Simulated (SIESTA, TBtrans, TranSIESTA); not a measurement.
# Li chain with one bond drawn out by 2.0 Å: electron transport

Aim: the current through Li chain with one bond drawn out by 2.0 Å as the bias grows, with the potential solved under bias. The current runs along the third cell vector; the first and last atoms are layers of the leads.

Program: SIESTA 5.4.2, TranSIESTA 5.4.2 and TBtrans 5.4.2. Level of theory: PBE, numerical atomic orbitals (DZP), PseudoDojo norm-conserving files converted to PSML; Green functions with half-infinite leads, in the first sound run; inputs show where later runs differ. Results are calculated unless marked as measured.

## (1) The starting structure

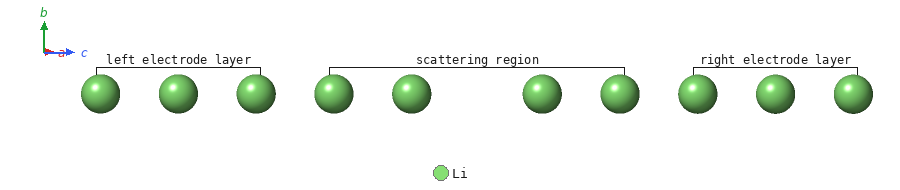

The cell as given, from the side, with the c axis across the page (lithium green).

The cell holds 10 atoms: 10 Li. Cell: a = 9.000 Å, b = 9.000 Å, c = 31.500 Å, α = 90.0°, β = 90.0°, γ = 90.0°. Regions: left electrode layer, 3 atoms (3 Li); scattering region, 4 atoms (4 Li); right electrode layer, 3 atoms (3 Li). Vacuum lies along a and b. The structure's axis is c.

Structure file:

```cif
data_structure
_symmetry_space_group_name_H-M 'P 1'
_symmetry_Int_Tables_number 1
_cell_length_a 9.0000
_cell_length_b 9.0000
_cell_length_c 31.5000
_cell_angle_alpha 90.000
_cell_angle_beta 90.000
_cell_angle_gamma 90.000
_cell_volume 2551.50
loop_
_atom_site_label
_atom_site_type_symbol
_atom_site_fract_x
_atom_site_fract_y
_atom_site_fract_z
_atom_site_occupancy
Li1 Li 0.50000 0.50000 0.04683 1
Li2 Li 0.50000 0.50000 0.14048 1
Li3 Li 0.50000 0.50000 0.23413 1
Li4 Li 0.50000 0.50000 0.32778 1
Li5 Li 0.50000 0.50000 0.42143 1
Li6 Li 0.50000 0.50000 0.57857 1
Li7 Li 0.50000 0.50000 0.67222 1
Li8 Li 0.50000 0.50000 0.76587 1
Li9 Li 0.50000 0.50000 0.85952 1
Li10 Li 0.50000 0.50000 0.95317 1
```

## (2) Bulk run of the lead

The half-infinite leads enter through self-energies, which come from the Hamiltonian of one bulk principal layer. This run also gives the lead's Fermi level, to which the junction is matched.

Input file ELEC.fdf:

```
SystemLabel ELEC
NumberOfAtoms 3
NumberOfSpecies 1
%block ChemicalSpeciesLabel
  1 3 Li
%endblock ChemicalSpeciesLabel
LatticeConstant 1.0 Ang
%block LatticeVectors
  9.000000 0.000000 0.000000
  0.000000 9.000000 0.000000
  0.000000 0.000000 8.850000
%endblock LatticeVectors
AtomicCoordinatesFormat Ang
%block AtomicCoordinatesAndAtomicSpecies
  4.500000 4.500000 1.475000 1
  4.500000 4.500000 4.425000 1
  4.500000 4.500000 7.375000 1
%endblock AtomicCoordinatesAndAtomicSpecies
XC.Functional GGA
XC.Authors PBE
PAO.BasisSize DZP
PAO.EnergyShift 0.01 Ry
PAO.SplitNorm 0.15
Mesh.Cutoff 300 Ry
ElectronicTemperature 300 K
Spin non-polarized
MaxSCFIterations 200
SCF.MustConverge true
SCF.DM.Tolerance 0.0001
SCF.H.Tolerance 0.001 eV
SCF.Mixer.Method Pulay
SCF.Mixer.Weight 0.1
SCF.Mixer.History 10
WriteMullikenPop 1
PAO.Polarization.NonPerturbative true
%block kgrid.MonkhorstPack
  1 0 0 0.0
  0 1 0 0.0
  0 0 34 0.0
%endblock kgrid.MonkhorstPack
Diag.ParallelOverK true
TS.HS.Save true
TS.DE.Save true
```

Started as:

```bash
> OMP_NUM_THREADS=1 mpirun -n 4 siesta ELEC.fdf > main.lead.out
```

The log of the run:

```text
[set-up: chosen lines alone; mixer, timer, moment and ruler lines and repeats of a warning are left out throughout]
                           *  WELCOME TO SIESTA  *
reinit: Reading from file ELEC.fdf
reinit: System Label: ELEC
Semicore shell(s) with  2 electrons included in the valence for Li
%block PAO.Basis                 # Define Basis set
# WARNING: This information might be incomplete!
Li                    3                    # Species label, number of l-shells
 n=1   0   1                         # n, l, Nzeta
   2.447
   1.000
 n=2   0   2                         # n, l, Nzeta
   8.986      6.783
   1.000      1.000
 n=2   1   1                         # n, l, Nzeta
   8.986
   1.000
%endblock PAO.Basis
siesta: System type = bulk
initatomlists: Number of atoms, orbitals, and projectors:      3    18    24
redata: Spin configuration                          = none
redata: Mesh Cutoff                                 =   300.0000 Ry
redata: Max. number of SCF Iter                     =      200
Total number of electrons:     9.000000
siesta: k-grid: Number of k-points = 18
Attempting to read DM from file... Failed...
InitMesh: MESH = 96 x 96 x 96 = 884736
InitMesh: Mesh cutoff (required, used) =   300.000   314.456 Ry
[...]
iscf     Eharris(eV)        E_KS(eV)     FreeEng(eV)     dDmax    Ef(eV) dHmax(eV)
   scf:    1     -584.831378     -584.169948     -584.174345  0.687006 -3.631096  0.325367
   scf:    2     -584.170053     -584.170001     -584.174397  0.000983 -3.605451  0.290753
   scf:    3     -584.170430     -584.170219     -584.174610  0.008578 -3.385105  0.006179
   scf:    4     -584.170216     -584.170218     -584.174611  0.000112 -3.385257  0.001193
   scf:    5     -584.170218     -584.170218     -584.174611  0.000023 -3.384618  0.000297
SCF Convergence by DM+H criterion
max |DM_out - DM_in|         :     0.0000228468
max |H_out - H_in|      (eV) :     0.0002968836
SCF cycle converged after 5 iterations
[...]
siesta: E_KS(eV) =             -584.1702
[...]
Max    0.000000    constrained
[...]
siesta: Final energy (eV):
siesta:  Band Struct. =    -320.157019
siesta:       Kinetic =     422.618646
siesta:       Hartree =     266.096649
siesta:         Edftu =       0.000000
siesta:       Eso     =       0.000000
siesta:    Ext. field =       0.000000
siesta:         Exch. =    -125.861397
siesta:         Corr. =      -6.284397
siesta:     Bulk bias =       0.000000
siesta:   Exch.-corr. =    -132.145794
siesta:  Ion-electron =   -1105.179674
siesta:       Ion-ion =     -35.560045
siesta:       Ekinion =       0.000000
siesta: D3 dispersion =       0.000000
siesta:         Total =    -584.170218
siesta:         Fermi =      -3.384618
[...]
WARNING: BASIS_ENTHALPY and BASIS_HARRIS_ENTHALPY files are deprecated. They will be removed in future releases.
[...]
Mulliken Atomic Populations:
Atom #   charge [q] valence [e]  Species
     1     0.000000    3.000000  Li
     2    -0.000000    3.000000  Li
     3    -0.000000    3.000000  Li
--------------------
 Total    -0.000000
[...]
Job completed
Job completed
```

Wall time 3 s (4 MPI ranks of Arm Neoverse V2, shared host); peak memory 0.75 GiB.

Numbers from this step:

- free energy: -584.1746 eV
- Fermi energy: -3.385 eV
- orbitals: 18
- largest coupling past the next principal layer: 0 eV

SIESTA lists orbital radii in bohr. The longest on the lead's atoms, 8.99 bohr, is 4.76 Å, so two such orbitals overlap up to 9.51 Å; the nearest atoms of layers two apart are 11.80 Å apart. The projectors of the pseudopotentials let the Hamiltonian reach a little farther than the overlap.

The open system couples each principal layer to its neighbours alone. The stored Hamiltonian has no element past the next layer.

## (3) Self-consistent junction, 0 V

This step: PBE, numerical atomic orbitals (DZP), PseudoDojo norm-conserving files converted to PSML; open system by non-equilibrium Green functions (TranSIESTA 5.4.2).

The scattering region is made self-consistent with the leads attached; the density comes from a contour in the complex plane, and the charge is free to flow in or out.

Input file DEV.fdf:

```
SystemLabel DEV
NumberOfAtoms 10
NumberOfSpecies 1
%block ChemicalSpeciesLabel
  1 3 Li
%endblock ChemicalSpeciesLabel
LatticeConstant 1.0 Ang
%block LatticeVectors
  9.000000 0.000000 0.000000
  0.000000 9.000000 0.000000
  0.000000 0.000000 31.500000
%endblock LatticeVectors
AtomicCoordinatesFormat Ang
%block AtomicCoordinatesAndAtomicSpecies
  4.500000 4.500000 1.475000 1
  4.500000 4.500000 4.425000 1
  4.500000 4.500000 7.375000 1
  4.500000 4.500000 10.325000 1
  4.500000 4.500000 13.275000 1
  4.500000 4.500000 18.225000 1
  4.500000 4.500000 21.175000 1
  4.500000 4.500000 24.125000 1
  4.500000 4.500000 27.075000 1
  4.500000 4.500000 30.025000 1
%endblock AtomicCoordinatesAndAtomicSpecies
XC.Functional GGA
XC.Authors PBE
PAO.BasisSize DZP
PAO.EnergyShift 0.01 Ry
PAO.SplitNorm 0.15
Mesh.Cutoff 300 Ry
ElectronicTemperature 300 K
Spin non-polarized
MaxSCFIterations 200
SCF.MustConverge true
SCF.DM.Tolerance 0.002
SCF.H.Tolerance 0.03 eV
TS.SCF.DM.Tolerance 0.0001
TS.SCF.H.Tolerance 2.205e-04 Ry
SCF.Mixer.Method Pulay
SCF.Mixer.Weight 0.1
SCF.Mixer.History 10
WriteMullikenPop 1
PAO.Polarization.NonPerturbative true
%block kgrid.MonkhorstPack
  1 0 0 0.0
  0 1 0 0.0
  0 0 5 0.0
%endblock kgrid.MonkhorstPack
%block TS.Elecs
  Left
  Right
%endblock TS.Elecs
%block TS.Elec.Left
  HS ELEC.TSHS
  DM-init bulk
  chemical-potential Left
  semi-inf-direction -A3
  electrode-position 1
  bulk true
  Eta 0.0001 eV
  Out-of-core true
  tbt.Out-of-core false
%endblock TS.Elec.Left
%block TS.Elec.Right
  HS ELEC.TSHS
  DM-init bulk
  chemical-potential Right
  semi-inf-direction +A3
  electrode-position end -1
  bulk true
  Eta 0.0001 eV
  Out-of-core true
  tbt.Out-of-core false
%endblock TS.Elec.Right
%block TS.ChemPots
  Left
  Right
%endblock TS.ChemPots
%block TS.ChemPot.Left
  mu V/2
  contour.eq
    begin
      C-Left
      T-Left
    end
%endblock TS.ChemPot.Left
%block TS.Contour.C-Left
  part circle
  from -70.0 eV + V/2 to -10 kT + V/2
  points 40
  method g-legendre
%endblock TS.Contour.C-Left
%block TS.Contour.T-Left
  part tail
  from prev to inf
  points 10
  method g-fermi
%endblock TS.Contour.T-Left
%block TS.ChemPot.Right
  mu -V/2
  contour.eq
    begin
      C-Right
      T-Right
    end
%endblock TS.ChemPot.Right
%block TS.Contour.C-Right
  part circle
  from -70.0 eV - V/2 to -10 kT - V/2
  points 40
  method g-legendre
%endblock TS.Contour.C-Right
%block TS.Contour.T-Right
  part tail
  from prev to inf
  points 10
  method g-fermi
%endblock TS.Contour.T-Right
TS.Elecs.Neglect.Principal true
TS.Contours.Eq.Pole 2.5 eV
%block TS.Contours.nEq
  neq
%endblock TS.Contours.nEq
%block TS.Contour.nEq.neq
  part line
  from -|V|/2 - 5 kT to |V|/2 + 5 kT
  delta 0.02 eV
  method mid-rule
%endblock TS.Contour.nEq.neq
SaveElectrostaticPotential true
DM.UseSaveDM true
SolutionMethod transiesta
TS.Voltage 0 eV
TS.SCF.dQ.Converge false
TS.Contours.nEq.Eta 0.005 eV
```

Started as:

```bash
> OMP_NUM_THREADS=1 mpirun -n 4 siesta DEV.fdf > main.scf0.out
```

The log of the run:

```text
[set-up: chosen lines alone; mixer, timer, moment and ruler lines and repeats of a warning are left out throughout]
                           *  WELCOME TO SIESTA  *
reinit: Reading from file DEV.fdf
reinit: System Label: DEV
Semicore shell(s) with  2 electrons included in the valence for Li
# WARNING: This information might be incomplete!
siesta: System type = bulk
initatomlists: Number of atoms, orbitals, and projectors:     10    60    80
redata: Spin configuration                          = none
redata: Mesh Cutoff                                 =   300.0000 Ry
redata: Max. number of SCF Iter                     =      200
Total number of electrons:    30.000000
siesta: k-grid: Number of k-points = 3
ts: Voltage                                         =    0.0000 Volts
ts: Electronic temperature                          =  300.000000 K
ts: Solution method                                 =    BTD
ts:           >> Electrodes <<
ts: >> Left
ts:   Semi-infinite direction for electrode         = negative wrt. E3
ts:   Chemical shift                                =    0.000000 eV
ts:   Electronic temperature                        =  300.000000 K
ts:   Bulk H, S in electrode region                 =    T
ts: >> Right
ts:   Semi-infinite direction for electrode         = positive wrt. E3
ts:   Chemical shift                                =    0.000000 eV
ts:   Electronic temperature                        =  300.000000 K
ts:   Bulk H, S in electrode region                 =    T
ts:            >> Residual contour <<
ts:    Number of poles                              =   16
ts:          >> Equilibrium contour <<
 Left principal cell is perfect!
 Right principal cell is perfect!
Attempting to read DM, EDM from TSDE file... Failed...
Attempting to read DM from file... Failed...
transiesta: Initialization run using siesta
InitMesh: MESH = 96 x 96 x 360 = 3317760
InitMesh: Mesh cutoff (required, used) =   300.000   314.456 Ry
[...]
iscf     Eharris(eV)        E_KS(eV)     FreeEng(eV)     dDmax    Ef(eV) dHmax(eV)
   scf:    1    -1946.093341    -1945.783618    -1945.785935  0.687242 -3.527069  5.506559
   scf:    2    -1945.898940    -1946.513021    -1946.516219  0.132822 -3.684951  2.692439
   scf:    3    -1946.780892    -1946.694769    -1946.698380  0.018819 -3.615753  1.116291
   scf:    4    -1946.897100    -1946.818011    -1946.824061  0.072801 -3.564617  0.470953
   scf:    5    -1946.872463    -1946.852805    -1946.861189  0.028497 -3.526357  0.146925
   scf:    6    -1946.813869    -1946.842497    -1946.852942  0.033621 -3.494759  0.575510
   scf:    7    -1946.843858    -1946.853393    -1946.862319  0.030509 -3.430275  0.245194
   scf:    8    -1946.853713    -1946.854935    -1946.864418  0.012157 -3.433591  0.061478
   scf:    9    -1946.855448    -1946.855646    -1946.864803  0.005313 -3.424539  0.069509
   scf:   10    -1946.855771    -1946.855771    -1946.864992  0.001939 -3.425303  0.009906
SCF Convergence by DM+H criterion
max |DM_out - DM_in|         :     0.0019387630
max |H_out - H_in|      (eV) :     0.0099057939
SCF cycle converged after 10 iterations
[...]
*  WELCOME TO TRANSIESTA  *
[...]
transiesta: Initializing bulk DM in electrodes.
[...]
transiesta: Charge distribution, target =     30.00000
Total charge                  [Q]  :     29.97243
Device                        [D]  :     11.50262
Left                          [E1] :     8.48522
Left                 / device [C1] :     0.49229
Right                         [E2] :     8.48522
Right                / device [C2] :     0.49229
Other                         [O]  :      0.51478
Excess charge                [dQ]  : -2.75736E-02
ts-q:         D        E1        C1        E2        C2         dQ
ts-q:    11.564     8.485     0.491     8.485     0.491  0.312E-01
[...]
iscf     Eharris(eV)        E_KS(eV)     FreeEng(eV)     dDmax    Ef(eV) dHmax(eV)
ts-scf:    1    -2031.872314    -2031.583464    -2031.583464  0.019079 -3.425303  0.269404
ts-q:    11.482     8.485     0.486     8.485     0.486 -0.603E-01
ts-scf:    2    -2030.941750    -2031.275915    -2031.275915  0.013071 -3.425303  0.249550
ts-q:    11.517     8.485     0.488     8.485     0.488 -0.229E-01
ts-scf:    3    -2031.541669    -2031.407111    -2031.407111  0.005956 -3.425303  0.041228
ts-q:    11.513     8.485     0.487     8.485     0.487 -0.282E-01
ts-scf:    4    -2031.389855    -2031.398854    -2031.398854  0.001120 -3.425303  0.046768
ts-q:    11.517     8.485     0.487     8.485     0.487 -0.247E-01
ts-scf:    5    -2031.488740    -2031.443583    -2031.443583  0.001758 -3.425303  0.010791
ts-q:    11.511     8.485     0.489     8.485     0.489 -0.263E-01
ts-scf:    6    -2031.432041    -2031.438007    -2031.438007  0.001766 -3.425303  0.050015
ts-q:    11.512     8.485     0.488     8.485     0.488 -0.260E-01
ts-scf:    7    -2031.436798    -2031.437383    -2031.437383  0.000441 -3.425303  0.044392
ts-q:    11.516     8.485     0.487     8.485     0.487 -0.248E-01
ts-scf:    8    -2031.440327    -2031.438833    -2031.438833  0.001385 -3.425303  0.002159
ts-q:    11.516     8.485     0.487     8.485     0.487 -0.242E-01
ts-scf:    9    -2031.443893    -2031.441321    -2031.441321  0.000109 -3.425303  0.003891
mix: Pulay -- inversion failed, > SVD [rank/size] 5 / 8
ts-q:    11.516     8.485     0.487     8.485     0.487 -0.247E-01
ts-scf:   10    -2031.437257    -2031.439327    -2031.439327  0.000092 -3.425303  0.000069
SCF Convergence by DM+H criterion
max |DM_out - DM_in|         :     0.0000919692
max |H_out - H_in|      (eV) :     0.0000687920
     Q(TS) - Q(dev)          :    -0.0247340080
SCF cycle converged after 10 iterations
[...]
siesta: E_KS(eV) =            -1946.9013
[...]
Max    0.064181    constrained
[...]
Max    0.064181    constrained
[...]
transiesta: Charge distribution, target =     30.00000
Total charge                  [Q]  :     29.97527
Device                        [D]  :     11.51582
Left                          [E1] :     8.48522
Left                 / device [C1] :     0.48711
Right                         [E2] :     8.48522
Right                / device [C2] :     0.48711
Other                         [O]  :      0.51478
Excess charge                [dQ]  : -2.47340E-02
[...]
siesta: Final energy (eV):
siesta:  Band Struct. =   -1070.371374
siesta:       Kinetic =    1406.990428
siesta:       Hartree =     883.801386
siesta:         Edftu =       0.000000
siesta:       Eso     =       0.000000
siesta:    Ext. field =       0.000000
siesta:         Exch. =    -418.966089
siesta:         Corr. =     -20.846070
siesta:     Bulk bias =       0.000000
siesta:   Exch.-corr. =    -439.812159
siesta:  Ion-electron =   -3679.867836
siesta:       Ion-ion =    -118.013156
siesta:       Ekinion =       0.000000
siesta: D3 dispersion =       0.000000
siesta:         Total =   -1946.901336
ts:         E-dN  =       0.000000
ts:     Band Stru =    -430.967898
ts:       Kinetic =     562.287297
ts:      Ion-elec =   -2919.702695
ts:         Total =   -2031.439327
siesta:         Fermi =      -3.425303
siesta: Atomic forces (eV/Ang):
siesta:      1   -0.000000    0.000000    0.003167
siesta:      2    0.000000    0.000000    0.025441
siesta:      3   -0.000000   -0.000000   -0.019733
siesta:      4   -0.000000    0.000000    0.064181
siesta:      5    0.000000    0.000000    0.034052
siesta:      6    0.000000   -0.000000   -0.034052
siesta:      7    0.000000   -0.000000   -0.064181
siesta:      8   -0.000000    0.000000    0.019733
siesta:      9    0.000000    0.000000   -0.025441
siesta:     10    0.000000    0.000000   -0.003167
siesta: ----------------------------------------
siesta:    Tot    0.000000    0.000000   -0.000000
[...]
WARNING: BASIS_ENTHALPY and BASIS_HARRIS_ENTHALPY files are deprecated. They will be removed in future releases.
[...]
Mulliken Atomic Populations:
Atom #   charge [q] valence [e]  Species
     1    -0.000000    3.000000  Li
     2    -0.000955    3.000955  Li
     3     0.014788    2.985212  Li
     4     0.009566    2.990434  Li
     5    -0.011031    3.011031  Li
     6    -0.011031    3.011031  Li
     7     0.009566    2.990434  Li
     8     0.014788    2.985212  Li
     9    -0.000955    3.000955  Li
    10    -0.000000    3.000000  Li
--------------------
 Total     0.024734
dhscf: Vacuum level (max, mean) =   -0.093574   -0.199943 eV
[...]
Job completed
Job completed
```

Wall time 19 s (4 MPI ranks); peak memory 1.1 GiB.

This step gave:

| Item | Value |
| --- | --- |
| orbitals | 60 |
| excess charge of the open region | -0.0247 e |

The open region is not held to a fixed charge; it ends 0.025 electron under neutrality, which is small.

(Continued in part 2 of 4.)

[Logs are printed without paths, hosts, clocks, repeated set-up lines and the standing remarks that a program may print on its own settings, such as how far it seeks lower states.]

[Hosts, paths, dates, database ids (printed as entryN), source tags and the programs' standing remarks are cut or masked in the printed files.]

[The hand estimate by Mott's formula is printed only where it lies within 25 % of the full integral.]
